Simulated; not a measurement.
## RbClO4: geometry relaxation (part 2 of 2)

RbClO4 (6 atoms in the cell); DFT PBEsol, scalar-relativistic, plane waves, PAW, no spin polarisation; cutoff 420 eV, 4×4×4 k-mesh, Gaussian smearing of 0.1 eV. The structure derives from an entry of the Crystallography Open Database.

Geometry of the input (Å; fractional positions):
```
0.0000  3.8250  3.8250
3.8250  0.0000  3.8250
3.8250  3.8250  0.0000
Rb 0.5000  0.5000  0.5000
Cl 0.0000  0.0000  0.0000
O  0.1270  0.1270  0.1270
O  0.6190  0.1270  0.1270
O  0.1270  0.1270  0.6190
O  0.1270  0.6190  0.1270
```

## The program's output, continued
```
relax step   7: F+E_penalty+E_count = -6515.28417667 eV  Δ(F+E_penalty+E_count) = +2.947e-4 eV  max|allowed force component| = 1.177e-4 eV/Å  Δτ_max = 0.0004 Å  P = -0.003 GPa  Ω = 111.737 Å³  energy of the carried Pulay correction = +5.671e-4 eV  (5 SCF iters, accepted)
Initial wavefunctions: pseudopotential atomic-orbital guess (no wavefunctions were taken with the density)
iter 1 solved again at ethr=5.13e-7 eV; its pass at ethr=3.10e-3 eV (dr2=2.05e-4 eV) is discarded
SCF iter   1: F=—  HF=-6515.283769 eV  |F-HF|=—  |Δ(HF+E_count)|=         —  Δρ=9.16e-6  dr2=1.28e-8  ethr=5.13e-7  ⟨swp⟩=3.4  Hψ=1693  notcnv=0
eigensolver tolerance schedule: the retry pair's looser diagonalisation over-reported the residual by 15994.57 of it (diagonalisation noise at an unbounded share of the residual, at the tolerance the schedule requests for it); recorded, not acted on — ethr = c·dr2/N_el stays at c = 1.0e-1
preconditioner: auto → none  [insulator: Δε(μ)=5.393 eV  Ē_g=15.803 eV  σ=0.100 eV  W_gap=1.00  n_scr=14 (ndim 8)  ℏωp=21.7 eV  f_vac=0.188  D(μ)=0.00/eV (n_scr^D=0)  ε∞_Penn≈2.9]
SCF iter   2: F=—  HF=-6515.283781 eV  |F-HF|=—  |Δ(HF+E_count)|=   1.17e-5  Δρ=4.25e-6  dr2=2.74e-9  ethr=1.50e-11  ⟨swp⟩=5.6  Hψ=1222  notcnv=0
SCF iter   3: F=-6515.283781 eV  HF=-6515.283781 eV  |F-HF|=8.76e-10  |Δ(HF+E_count)|=   9.93e-9  Δρ=1.13e-6  dr2=1.50e-9  ethr=6.84e-12  ⟨swp⟩=2.0  Hψ=752  notcnv=0
SCF 8 converged in 3 iterations: F = -6515.283781 eV  dr2 = 1.50e-9
relax step   8: F+E_penalty+E_count = -6515.28378109 eV  Δ(F+E_penalty+E_count) = +3.956e-4 eV  max|allowed force component| = 2.200e-4 eV/Å  Δτ_max = 0.0000 Å  P = -0.035 GPa  Ω = 111.737 Å³  stress off target by 3.55e-2 GPa  SCF on the basis re-selected at this cell (its energy is not comparable with the rows above)  (3 SCF iters)
```

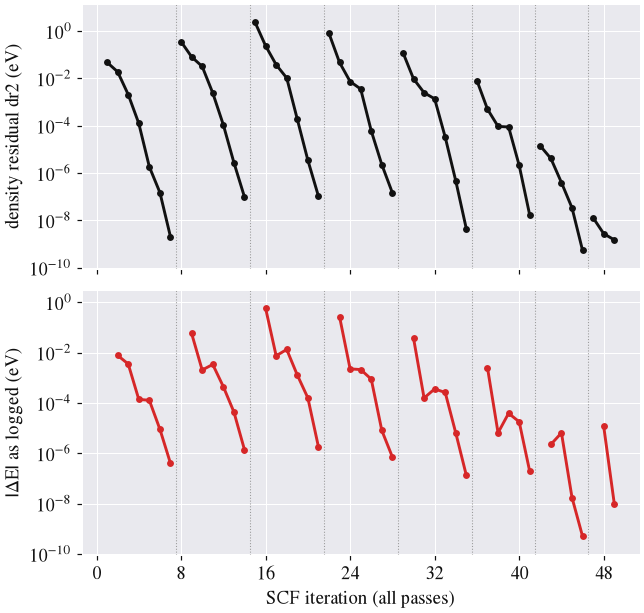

**Figure 1.** Convergence of the self-consistent field: density residual dr2 and size of the energy change against the SCF iteration. The dotted lines part the SCF passes of the relaxation: geometry steps, rejected trials and re-solves on a re-selected basis. The 8 passes take 3 to 7 iterations each, 49 in all.

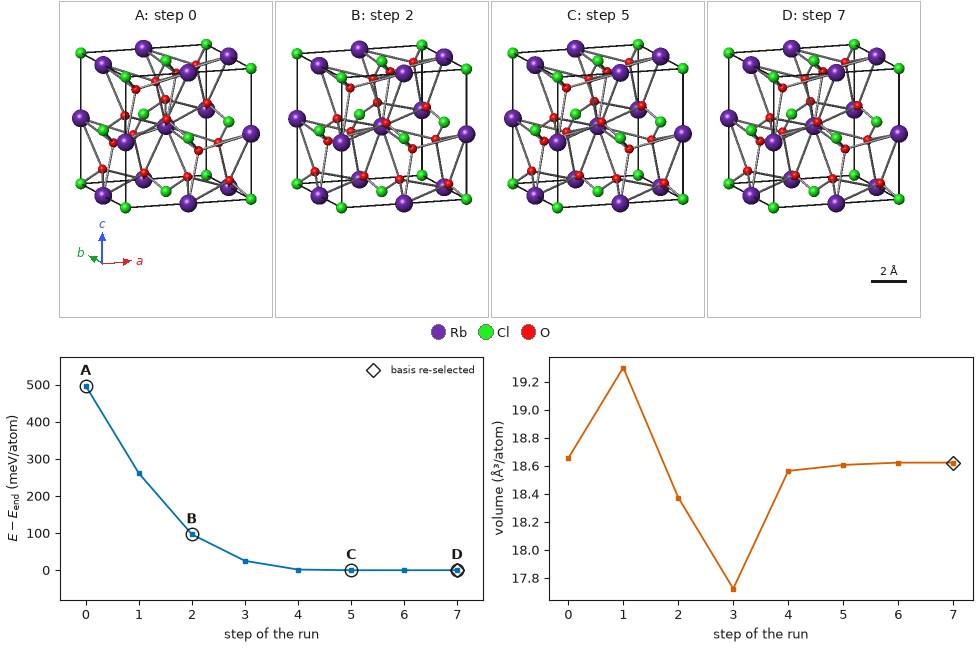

**Figure 2.** Frames of the relaxation (ball-and-stick view of the cell 4 times as large as that of the calculation, set on its symmetry axes, seen slightly off an axis) above the curves, on which the letters mark them (the first geometry is step 0 here and step 1 in the log).

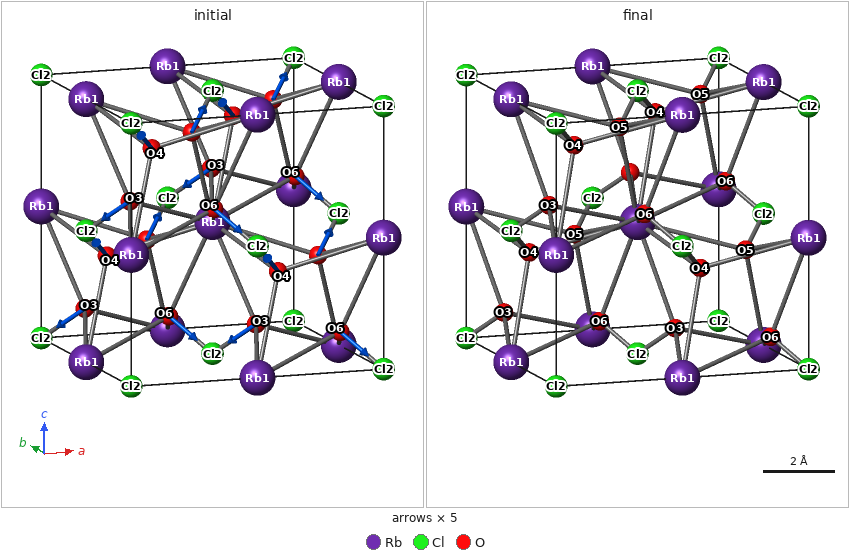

**Figure 3.** Before (left) and after (right) the relaxation, at one scale (ball-and-stick view of the cell 4 times as large as that of the calculation, set on its symmetry axes, seen slightly off an axis). The blue arrows give the displacements, magnified 5 times. The largest moves relative to the cell, 0.22 Å, are those of O3, O4, O5 and O6. Rb and Cl stay in place. Cell: a = b = c 7.650 → 7.646 Å (−0.1 %). Volume −0.2 %. Among the contacts that change: Cl2–O3 1.683 → 1.459 Å, Rb1–O3 3.167 → 3.210 Å. Among the angles that change: Rb1–O4–Cl2 99.6° → 103.5°, Rb1–O4–Rb1 117.3° → 114.7°. The space group stays F-43m (No. 216). Over 6 geometry steps the energy falls by 496 meV per atom. Largest force component: 2.9 eV/Å at the start, 0.00022 eV/Å at the end. The pressure goes from −14.49 to −0.04 GPa. A last SCF at the same geometry on a re-selected plane-wave basis shifts the energy by +0.1 meV per atom. (Atoms are counted from 1 in the order of the input.)

```
basis re-selected at this cell: Δ(F+E_penalty+E_count) = +3.956e-4 eV, ΔP = -0.033 GPa vs the last step (what re-selecting the basis moved, of the pressure what is left beyond the Pulay correction that the steps carried, after the strain that the cell walked since its last selection, with what the two solves' SCF thresholds leave and, on support functions, any second-order correction that the steps lacked; it is no measure of the basis error at this ecutwfc). This SCF's stress stands 3.55e-2 GPa from its target on what of the cell is left free (relax.cell.stress_tol is 5.00e-1 GPa) and its largest allowed force component is 2.20e-4 eV/Å (relax.f_tol is 5.00e-2 eV/Å): within both
SCF converged after 3 iterations
Free energy (F): -6515.283781 eV
Harris-Foulkes:  -6515.283781 eV  (|F-HF|=8.76e-10)
Internal energy: -6515.283781 eV  (E = F + TS)
E sigma→0 (E₀):  -6515.283781 eV
Fermi energy:    4.066186 eV
--- Per-component energies (eV) ---
  E_band       = -298.057746
  E_kinetic    = 1066.127782
  E_local      = -3185.588681  (includes V_loc(G=0)·N_el)
  E_nonlocal   = 398.412472
  E_hartree    = 1117.806822
  E_xc         = -526.230898
  E_vxc        = -631.066840  (∫ρ·V_xc dr)
  E_paw        = -3822.247920  (= ΣΔE_a)
  E_vpaw       = -181.566454  (= ΣTr[D̂ρ^β])
  E_aug_tail   = 0.009721  (compensation charges beyond the density's cutoff)
  E_ewald      = -1563.916333
  E_core_change = 0.343254  (= ΣΔE_core)
  E_smearing   = -0.000000  (= −TS)
  E_closure    = -0.000000  (closes the sum)
  Σ components = -6515.283781   (vs F -6515.283781, Δ=0.00e0)
--- Forces (eV/Å), atoms counted from 1 ---
  atom   1  Rb     0.00000000     0.00000000    -0.00000000
  atom   2  Cl     0.00000000    -0.00000000     0.00000000
  atom   3  O     -0.00021999    -0.00021999    -0.00021999
  atom   4  O     -0.00021999     0.00021999     0.00021999
  atom   5  O      0.00021999     0.00021999    -0.00021999
  atom   6  O      0.00021999    -0.00021999     0.00021999
  max |Σ_I F_I| component: 2.86e-17 eV/Å
--- Stress (GPa, compression-positive) ---
       -0.035465      -0.000000      -0.000000
       -0.000000      -0.035465       0.000000
       -0.000000       0.000000      -0.035465
  P = ⅓ Tr σ = -0.0355 GPa (-0.355 kbar)
--- Band table (eV; the first three rows and the last of 8) ---
  k-point 0: bands = ["-24.5288", "-22.5305", "-18.1478", "-18.1478", "-18.1478", "-8.4155", "-6.6612", "-6.6612", "-6.6612", "-5.4137", "-5.4137", "-5.4137", "-1.7196", "-1.7196", "-0.8348", "-0.8348", "-0.8348", "1.3632", "1.3632", "1.3632", "6.7608", "8.3474", "8.6941", "8.6941", "8.6941", "11.0732"]
  k-point 1: bands = ["-24.5217", "-22.5343", "-18.1723", "-18.1496", "-18.1496", "-8.2958", "-6.6748", "-6.6748", "-6.5908", "-5.4696", "-5.3638", "-5.3638", "-1.6147", "-1.6147", "-1.2358", "-0.9068", "-0.9068", "1.1659", "1.1659", "1.3654", "7.4781", "8.3593", "9.0123", "9.0123", "9.1733", "10.7326"]
  k-point 2: bands = ["-24.5146", "-22.5382", "-18.1965", "-18.1514", "-18.1514", "-8.1755", "-6.6889", "-6.6889", "-6.4947", "-5.5425", "-5.3108", "-5.3108", "-1.6145", "-1.4698", "-1.4698", "-1.0234", "-1.0234", "0.9811", "0.9811", "1.3683", "8.1911", "8.7469", "9.3246", "9.3246", "9.3689", "10.5745"]
  k-point 7: bands = ["-24.5113", "-22.5364", "-18.2152", "-18.1572", "-18.1538", "-7.9266", "-6.7043", "-6.6836", "-6.5954", "-5.7254", "-5.2562", "-5.2223", "-1.7661", "-1.4271", "-1.2679", "-1.2211", "-1.0645", "0.9561", "1.0621", "1.0657", "9.0264", "9.0776", "9.1618", "9.5092", "9.5217", "10.4168"]
--- Relaxed structure (7 steps of the walk, 7 accepted, 1 SCFs on fresh bases) ---
  F+E_penalty+E_count = -6515.28378109 eV   max|allowed force component| = 2.200e-4 eV/Å   (the final SCF, on the basis selected at the relaxed cell)
  cell:  # Å, volume = 111.7370 Å³
    - [8.10488833599063e-33, 3.8228657918166284, 3.822865791816629]
    - [3.8228657918166284, 2.2620308422416037e-32, 3.822865791816629]
    - [3.8228657918166284, 3.8228657918166284, 6.974326148273073e-33]
  atoms:
    - { symbol: Rb, position: [0.5, 0.5, 0.4999999999999999] }
    - { symbol: Cl, position: [3.651800781399976e-18, 3.236071843802073e-19, -2.897111033885557e-18] }
    - { symbol: O, position: [0.11013850194044555, 0.11013850194044558, 0.11013850194044554] }
    - { symbol: O, position: [0.6695844941786633, 0.11013850194044561, 0.1101385019404455] }
    - { symbol: O, position: [0.11013850194044557, 0.11013850194044557, 0.6695844941786632] }
    - { symbol: O, position: [0.11013850194044561, 0.6695844941786633, 0.1101385019404455] }
```

## Trajectory as extended XYZ (Å, eV, eV/Å), 8 frames, from step=1 to step=8
```
6
Lattice="0.0000 3.8250 3.8250 3.8250 0.0000 3.8250 3.8250 3.8250 0.0000" Properties=species:S:1:pos:R:3:forces:R:3 step=1 energy=-6512.30637 pressure_GPa=-14.49
Rb    3.8250    3.8250    3.8250    0.0000   0.0000   0.0000
Cl    0.0000    0.0000    0.0000    0.0000   0.0000   0.0000
O     0.9716    0.9716    0.9716   -2.9082  -2.9082  -2.9082
O     0.9716    2.8535    2.8535   -2.9082   2.9082   2.9082
O     2.8535    2.8535    0.9716    2.9082   2.9082  -2.9082
O     2.8535    0.9716    2.8535    2.9082  -2.9082   2.9082
6
Lattice="0.0000 3.8687 3.8687 3.8687 0.0000 3.8687 3.8687 3.8687 0.0000" Properties=species:S:1:pos:R:3:forces:R:3 step=2 energy=-6513.71758 pressure_GPa=-12.58
Rb    3.8687    3.8687    3.8687    0.0000   0.0000   0.0000
Cl    0.0000    0.0000    0.0000    0.0000   0.0000   0.0000
O     0.9287    0.9287    0.9287   -2.4848  -2.4848  -2.4848
O     0.9287    2.9400    2.9400   -2.4848   2.4848   2.4848
O     2.9400    2.9400    0.9287    2.4848   2.4848  -2.4848
O     2.9400    0.9287    2.9400    2.4848  -2.4848   2.4848
6
Lattice="0.0000 3.8057 3.8057 3.8057 0.0000 3.8057 3.8057 3.8057 0.0000" Properties=species:S:1:pos:R:3:forces:R:3 step=3 energy=-6514.70493 pressure_GPa=12.10
Rb    3.8057    3.8057    3.8057    0.0000   0.0000   0.0000
Cl    0.0000    0.0000    0.0000    0.0000   0.0000   0.0000
O     0.8016    0.8016    0.8016    2.6314   2.6314   2.6314
O     0.8016    3.0041    3.0041    2.6314  -2.6314  -2.6314
O     3.0041    3.0041    0.8016   -2.6314  -2.6314   2.6314
O     3.0041    0.8016    3.0041   -2.6314   2.6314  -2.6314
6
Lattice="0.0000 3.7603 3.7603 3.7603 0.0000 3.7603 3.7603 3.7603 0.0000" Properties=species:S:1:pos:R:3:forces:R:3 step=4 energy=-6515.13308 pressure_GPa=-3.98
Rb    3.7603    3.7603    3.7603    0.0000   0.0000   0.0000
Cl    0.0000    0.0000    0.0000    0.0000   0.0000   0.0000
O     0.8650    0.8650    0.8650   -1.0218  -1.0218  -1.0218
O     0.8650    2.8953    2.8953   -1.0218   1.0218   1.0218
O     2.8953    2.8953    0.8650    1.0218   1.0218  -1.0218
O     2.8953    0.8650    2.8953    1.0218  -1.0218   1.0218
6
Lattice="0.0000 3.8188 3.8188 3.8188 0.0000 3.8188 3.8188 3.8188 0.0000" Properties=species:S:1:pos:R:3:forces:R:3 step=5 energy=-6515.27328 pressure_GPa=-1.37
Rb    3.8188    3.8188    3.8188    0.0000   0.0000   0.0000
Cl    0.0000    0.0000    0.0000    0.0000   0.0000   0.0000
O     0.8485    0.8485    0.8485   -0.3058  -0.3058  -0.3058
O     0.8485    2.9704    2.9704   -0.3058   0.3058   0.3058
O     2.9704    2.9704    0.8485    0.3058   0.3058  -0.3058
O     2.9704    0.8485    2.9704    0.3058  -0.3058   0.3058
6
Lattice="0.0000 3.8217 3.8217 3.8217 0.0000 3.8217 3.8217 3.8217 0.0000" Properties=species:S:1:pos:R:3:forces:R:3 step=6 energy=-6515.28447 pressure_GPa=0.02
Rb    3.8217    3.8217    3.8217    0.0000   0.0000   0.0000
Cl    0.0000    0.0000    0.0000    0.0000   0.0000   0.0000
O     0.8421    0.8421    0.8421    0.0004   0.0004   0.0004
O     0.8421    2.9797    2.9797    0.0004  -0.0004  -0.0004
O     2.9797    2.9797    0.8421   -0.0004  -0.0004   0.0004
O     2.9797    0.8421    2.9797   -0.0004   0.0004  -0.0004
6
Lattice="0.0000 3.8229 3.8229 3.8229 0.0000 3.8229 3.8229 3.8229 0.0000" Properties=species:S:1:pos:R:3:forces:R:3 step=7 energy=-6515.28418 pressure_GPa=-0.00
Rb    3.8229    3.8229    3.8229    0.0000   0.0000   0.0000
Cl    0.0000    0.0000    0.0000    0.0000   0.0000   0.0000
O     0.8421    0.8421    0.8421   -0.0001  -0.0001  -0.0001
O     0.8421    2.9808    2.9808   -0.0001   0.0001   0.0001
O     2.9808    2.9808    0.8421    0.0001   0.0001  -0.0001
O     2.9808    0.8421    2.9808    0.0001  -0.0001   0.0001
6
Lattice="0.0000 3.8229 3.8229 3.8229 0.0000 3.8229 3.8229 3.8229 0.0000" Properties=species:S:1:pos:R:3:forces:R:3 step=8 energy=-6515.28378 pressure_GPa=-0.04
Rb    3.8229    3.8229    3.8229    0.0000   0.0000   0.0000
Cl    0.0000    0.0000    0.0000    0.0000   0.0000   0.0000
O     0.8421    0.8421    0.8421   -0.0002  -0.0002  -0.0002
O     0.8421    2.9808    2.9808   -0.0002   0.0002   0.0002
O     2.9808    2.9808    0.8421    0.0002   0.0002  -0.0002
O     2.9808    0.8421    2.9808    0.0002  -0.0002   0.0002
```

## Summary

| quantity | value |
| --- | --- |
| outcome | converged |
| space group (tolerance 0.01 Å) | F-43m (216) |
| electrons treated | 40 |
| free energy | −6515.2838 eV |
| Fermi energy | 4.066 eV |
| gap on the k-point mesh | 5.39 eV |
| pressure | −0.04 GPa |
| final volume | 111.74 Å³ |
| largest force (length of the vector) at the end | under 0.001 eV/Å |
| final cell | a = 5.406 Å, b = 5.406 Å, c = 5.406 Å, α = 60.00°, β = 60.00°, γ = 60.00° |
| hardware | 1 thread of Intel Xeon @ 3.00GHz (Skylake/Cascade Lake), 16 GiB of memory available, shared host |
| wall time | 17 s |
| peak memory | 0.4 GiB |
